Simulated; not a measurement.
# Li6PN (built on the sites of a database entry of Li3P): phonons and vibrational spectra

Task: relax Li6PN (built on the sites of a database entry of Li3P), then find its harmonic phonons.

Program: an electronic-structure code. Level of theory: DFT PBE+D4, scalar-relativistic, plane waves, PAW. Results are calculated unless marked as measured.

The structure was built from a prototype and need not be the compound's stable phase.

### 1. Set-up

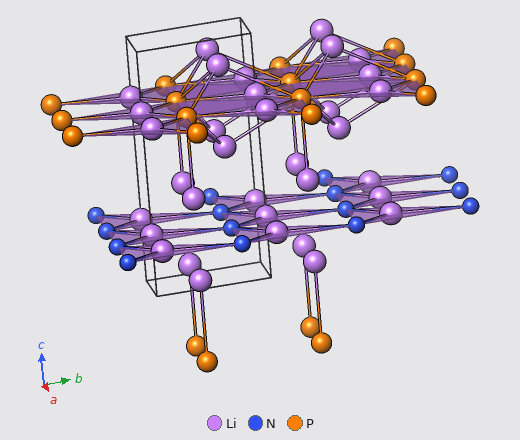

The starting structure, seen from a free direction (lithium purple, nitrogen blue, phosphorus orange). 2×2×1 cells are drawn. Some periodic images of atoms are drawn too.

### 2. Coarse relaxation

The start is far from rest, so a relaxation with loose tolerances brings it close first.

The input, input.yaml:

```yaml
crystal:
  lattice:
    - [4.19698, 0.0, 0.0]
    - [-2.09849, 3.63469, 0.0]
    - [0.0, 0.0, 7.45987]
  atoms:
    - { symbol: Li, position: [0.0, 0.0, 0.25] }
    - { symbol: Li, position: [0.0, 0.0, 0.75] }
    - { symbol: Li, position: [0.3333333333, 0.6666666667, 0.583] }
    - { symbol: Li, position: [0.6666666667, 0.3333333333, 0.083] }
    - { symbol: Li, position: [0.3333333333, 0.6666666667, 0.917] }
    - { symbol: Li, position: [0.6666666667, 0.3333333333, 0.417] }
    - { symbol: "N", position: [0.3333333333, 0.6666666667, 0.25] }
    - { symbol: P, position: [0.6666666667, 0.3333333333, 0.75] }
kpoints:
  mp_grid: { grid: [6, 6, 4] }
hamiltonian:
  xc: pbe
  dispersion: d4
scf:
  occupations: { method: gaussian, width: 0.1 }
output:
  forces: true
  stress: true
  eigenvalues: true
relax:
  adjacent_minimum: "off"
  f_tol: 0.05
  max_steps: 80
  cell: { stress_tol: 0.5 }
```

The run is started by

```bash
> dft run input.yaml --threads 8 --pin off --max-ram 14336MiB --backend cpu --events-out ev --progress --plain --runs-dir out
```

Numbers of over 12 decimals in the logs are rounded to 6 here.

What it wrote:

```text
The last accepted step is kept in <dir> (removed where the run ends without a failure and the disk answers)
Engine: dft, aarch64-unknown-linux-gnu
Pseudopotentials: kind: paw
Pseudopotential: Li, paw, valence charge 3, recommended cutoff 420 eV (normal), Li.paw
Pseudopotential: N, paw, valence charge 5, recommended cutoff 420 eV (normal), N.paw
[...]
- [0.0, 0.0, 6.887959]
  atoms:
    - { symbol: Li, position: [0, 0, 0.250000] }
    - { symbol: Li, position: [0, 0, 0.750000] }
    - { symbol: Li, position: [0.333333, 0.666667, 0.554490] }
    - { symbol: Li, position: [0.666667, 0.333333, 0.094139] }
    - { symbol: Li, position: [0.333333, 0.666667, 0.945510] }
    - { symbol: Li, position: [0.666667, 0.333333, 0.405861] }
    - { symbol: N, position: [0.333333, 0.666667, 0.250000] }
    - { symbol: P, position: [0.666667, 0.333333, 0.750000] }
[key lines of the parts left out:]
SCF converged after 6 iterations
Free energy (F): -2372.032063 eV
Fermi energy:    4.300654 eV
P = ⅓ Tr σ = -0.1147 GPa (-1.147 kbar)
```

Elapsed: 4.3 s, on 8 threads of Arm Neoverse V2, shared host; peak memory 0.47 GiB; 30 s of CPU time.

The steps of the relaxation:

```
step  energy less that of the first step (eV)  largest force component (eV/Å)  pressure (GPa)  volume (Å³)
   1                                   0.0000                          0.6842           -6.61       113.80
   2                                  -0.6663                          0.1072           -2.97        98.39
   3                                  -0.7227                          0.0741            1.90        88.83
   4                                  -0.7426                          0.0216           -0.16        92.34
   5                                  -0.7433                          0.0195           -0.03        92.07
  6*                                  -0.7383                          0.0196           -0.11        92.07
```

Relaxation steps marked * repeat the geometry before them on a plane-wave basis chosen anew for their cell, so energy and pressure can jump there.

Forces are held to the 12 operations that the run works with; a distortion that breaks them can't arise in this run.

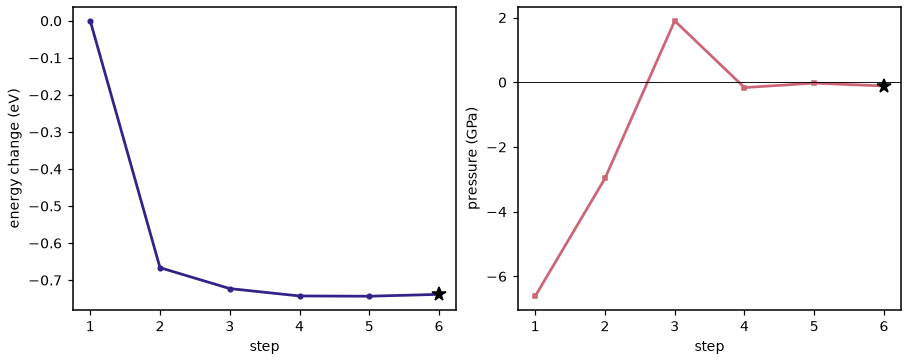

Energy and pressure along the relaxation. Stars mark steps on a basis chosen anew.

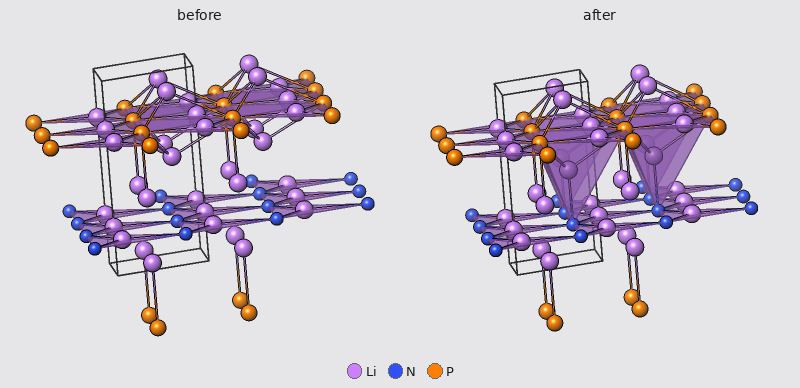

The structure before and after the relaxation, drawn at the same scale.

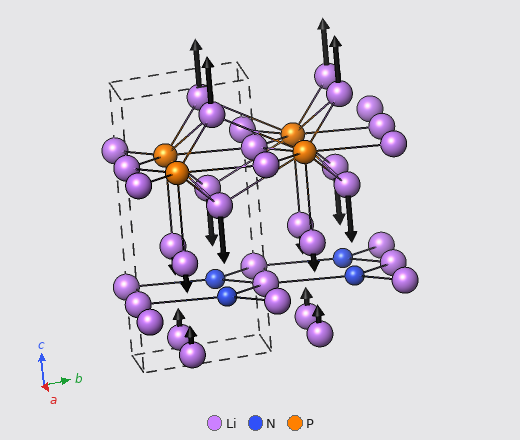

Displacements in the relaxation, exaggerated, measured against the changing cell; the longest in the cell stands for 0.20 Å. Bonds to atoms that aren't drawn are left out. 2×2×1 cells are drawn. Some periodic images of atoms are drawn too.

```
conventional cell, symmetrised  before  after   change
                         a (Å)   4.197  3.929   -6.4 %
                         b (Å)   4.197  3.929   -6.4 %
                         c (Å)   7.460  6.888   -7.7 %
              volume (Å³/atom)   14.22  11.51  -19.1 %
```

The atoms that moved most (Å, as changes of fractional coordinates times the final cell):

```
atom     dx     dy      dz  length
 Li5  0.000  0.000   0.196   0.196
 Li3  0.000  0.000  -0.196   0.196
 Li4  0.000  0.000   0.077   0.077
 Li6  0.000  0.000  -0.077   0.077
```

The relaxed structure:

```
Li N P
1.0
     3.92873    0.00000    0.00000
    -1.96436    3.40238    0.00000
     0.00000    0.00000    6.88796
Li N P
6 1 1
Direct
  0.00000 0.00000 0.25000
  0.00000 0.00000 0.75000
  0.33333 0.66667 0.55449
  0.66667 0.33333 0.09414
  0.33333 0.66667 0.94551
  0.66667 0.33333 0.40586
  0.33333 0.66667 0.25000
  0.66667 0.33333 0.75000
```

This step gave:

| Property | Result |
| --- | --- |
| pressure | -0.1147 GPa |
| volume per atom | 11.51 Å³ |
| gap on the k-mesh | 0.4964 eV |
| direct gap on mesh | 1.689 eV |

In this step the volume went from 14.22 to 11.51 Å³/atom.

### 3. Bringing the structure to rest

Harmonic phonons are second derivatives at a point where the forces vanish, and they are wanted at zero stress, so atoms and cell are relaxed first.

The input, input.yaml:

```yaml
crystal:
  lattice:
    - [3.9287257899, 0.0, 0.0]
    - [-1.964362895, 3.4023763386, 0.0]
    - [0.0, 0.0, 6.887958836]
  atoms:
    - { symbol: Li, position: [0.0, 0.0, 0.25] }
    - { symbol: Li, position: [0.0, 0.0, 0.75] }
    - { symbol: Li, position: [0.3333333333, 0.6666666667, 0.5544898201] }
    - { symbol: Li, position: [0.6666666667, 0.3333333333, 0.0941389684] }
    - { symbol: Li, position: [0.3333333333, 0.6666666667, 0.9455101799] }
    - { symbol: Li, position: [0.6666666667, 0.3333333333, 0.4058610316] }
    - { symbol: "N", position: [0.3333333333, 0.6666666667, 0.25] }
    - { symbol: P, position: [0.6666666667, 0.3333333333, 0.75] }
kpoints:
  mp_grid: { grid: [9, 9, 6] }
hamiltonian:
  xc: pbe
  dispersion: d4
scf:
  occupations: { method: gaussian, width: 0.02 }
output:
  forces: true
  stress: true
  eigenvalues: true
relax:
  adjacent_minimum: "off"
  f_tol: 0.005
  max_steps: 80
  cell: { stress_tol: 0.05 }
```

What it wrote:

```text
[...]
Crystal: 8 atoms, lattice volume = 92.071 Å³
Basis set: ecut = 420 eV, 1823 PW (Γ), exchange–correlation on 54×54×96 points (8 copies of the dense FFT grid, shifted against one another)
Bands: 22, of which v1, the nominal top of the filled ones, is band 14 counted from 1 (13 counted from 0)
Symmetry: 12 space group operations
[...]
k-points: 48 of 486 (time reversal used)
[...]
atoms:
    - { symbol: Li, position: [0, 0, 0.25] }
    - { symbol: Li, position: [0, 0, 0.750000] }
    - { symbol: Li, position: [0.333333, 0.666667, 0.554460] }
    - { symbol: Li, position: [0.666667, 0.333333, 0.093872] }
    - { symbol: Li, position: [0.333333, 0.666667, 0.945540] }
    - { symbol: Li, position: [0.666667, 0.333333, 0.406128] }
    - { symbol: N, position: [0.333333, 0.666667, 0.25] }
    - { symbol: P, position: [0.666667, 0.333333, 0.750000] }
[key lines of the parts left out:]
SCF converged after 8 iterations
Free energy (F): -2372.033937 eV
Fermi energy:    4.307870 eV
P = ⅓ Tr σ = -0.0027 GPa (-0.027 kbar)
```

Elapsed: 6.3 s, on 8 threads; peak memory 0.48 GiB.

Little changed from the start: no atom moved by 0.005 Å and no cell edge by 0.1 %.

Numbers from this step:

```
pressure           : -0.002736 GPa
gap on the k-mesh  : 0.4903 eV
volume per atom    : 11.48 Å³
direct gap on mesh : 1.697 eV
```

In this step the volume went from 11.51 to 11.48 Å³/atom.

### 4. Tight relaxation

Phonons need a cell at rest on their own settings, so the relaxation is repeated with tight tolerances on forces and stress, using the mesh and the filling of the phonon run that follows.

The input, input.yaml:

```yaml
crystal:
  lattice:
    - [3.9249216751, 0.0, 0.0]
    - [-1.9624608376, 3.3990818785, 0.0]
    - [0.0, 0.0, 6.8868711473]
  atoms:
    - { symbol: Li, position: [0.0, 0.0, 0.25] }
    - { symbol: Li, position: [0.0, 0.0, 0.75] }
    - { symbol: Li, position: [0.3333333333, 0.6666666667, 0.5544596452] }
    - { symbol: Li, position: [0.6666666667, 0.3333333333, 0.093872] }
    - { symbol: Li, position: [0.3333333333, 0.6666666667, 0.9455403548] }
    - { symbol: Li, position: [0.6666666667, 0.3333333333, 0.406128] }
    - { symbol: "N", position: [0.3333333333, 0.6666666667, 0.25] }
    - { symbol: P, position: [0.6666666667, 0.3333333333, 0.75] }
kpoints:
  mp_grid: { grid: [9, 9, 6] }
hamiltonian:
  xc: pbe
  dispersion: d4
scf:
  occupations: { method: fixed }
output:
  forces: true
  stress: true
  eigenvalues: true
  write_density: true
  write_potential: true
  elf: true
  volumetric_format: npy
relax:
  adjacent_minimum: "off"
  f_tol: 0.001
  max_steps: 60
  cell: { stress_tol: 0.01 }
```

What it wrote:

```text
[...]
Crystal: 8 atoms, lattice volume = 91.879 Å³
Basis set: ecut = 420 eV, 1823 PW (Γ), exchange–correlation on 54×54×96 points (8 copies of the dense FFT grid, shifted against one another)
Bands: 22, of which v1, the nominal top of the filled ones, is band 14 counted from 1 (13 counted from 0)
Symmetry: 12 space group operations
[...]
k-points: 48 of 486 (time reversal used)
[...]
- [0.0, 0.0, 6.887085]
  atoms:
    - { symbol: Li, position: [0, 0, 0.25] }
    - { symbol: Li, position: [0, 0, 0.750000] }
    - { symbol: Li, position: [0.333333, 0.666667, 0.554438] }
    - { symbol: Li, position: [0.666667, 0.333333, 0.093891] }
    - { symbol: Li, position: [0.333333, 0.666667, 0.945562] }
    - { symbol: Li, position: [0.666667, 0.333333, 0.406109] }
    - { symbol: N, position: [0.333333, 0.666667, 0.25] }
    - { symbol: P, position: [0.666667, 0.333333, 0.750000] }
[key lines of the parts left out:]
SCF converged after 9 iterations
Free energy (F): -2372.033936 eV
Fermi energy:    4.063417 eV
P = ⅓ Tr σ = -0.0026 GPa (-0.026 kbar)
```

Run time: 3.9 s. Hardware: 8 threads; peak memory 0.48 GiB; 29 s of CPU time.

Little changed from the start: no atom moved by 0.005 Å and no cell edge by 0.1 %.

This step gave:

```
pressure          : -0.002576 GPa
gap on the k-mesh : 0.4897 eV
```

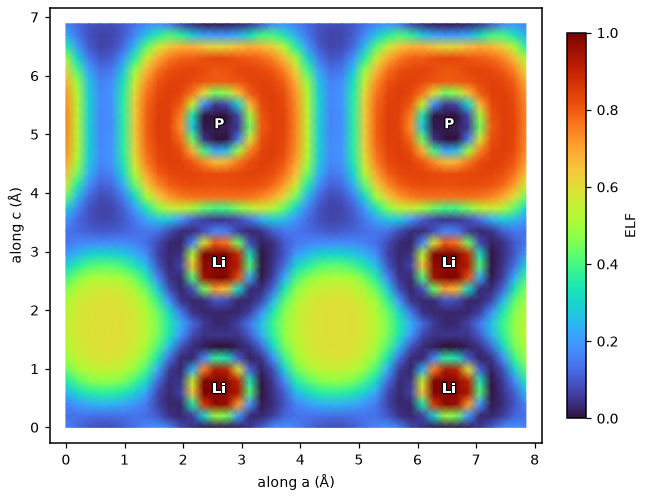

ELF in the ac plane at fractional y = 0.333, with atoms of Li and P within 0.2 Å of it. It is the smooth field of the valence electrons, not physical close to the nuclei.

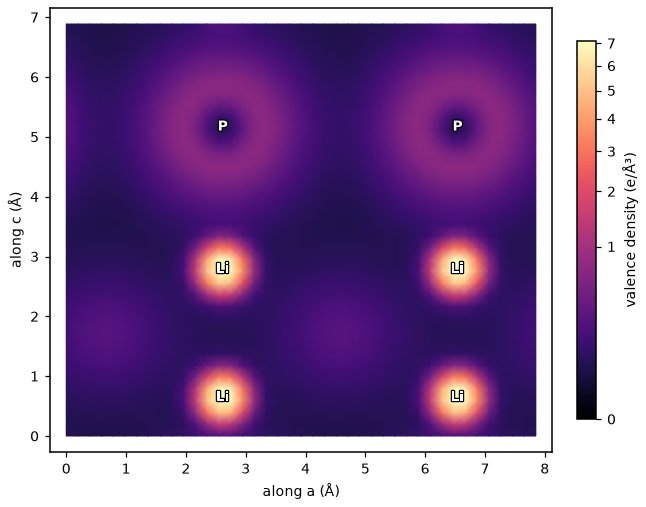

Valence density in the ac plane at fractional y = 0.333, with atoms of Li and P within 0.2 Å of it. It is the smooth field of the valence electrons, not physical close to the nuclei. The colour scale is stretched toward low values.

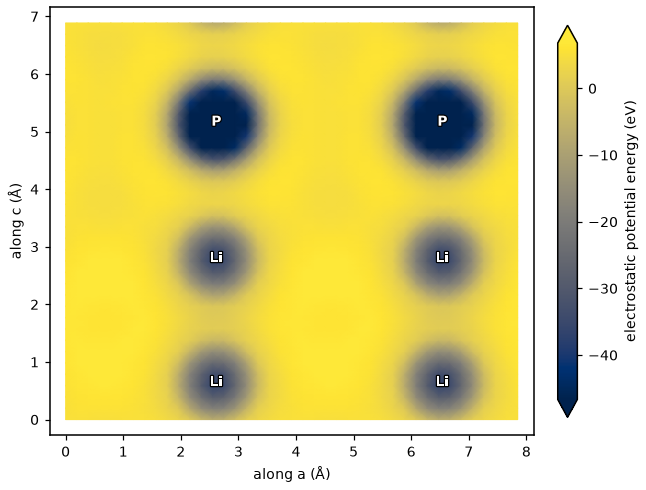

Electrostatic potential energy in the ac plane at fractional y = 0.333, with atoms of Li and P within 0.2 Å of it. With pseudopotentials it is smooth inside the atoms' cores, unlike the true potential.

The largest force component left is 0.63 meV/Å and the pressure is -0.003 GPa, within the tolerances set. The cell now holds 11.48 Å³/atom.

[end of part 1 of 3]

[Logs are printed without paths, hosts, clocks, repeated set-up lines and the standing remarks that a program may print on its own settings, such as how far it seeks lower states.]

[Hosts, paths, dates, database ids (printed as entryN), source tags and the programs' standing remarks are cut or masked in the printed files.]
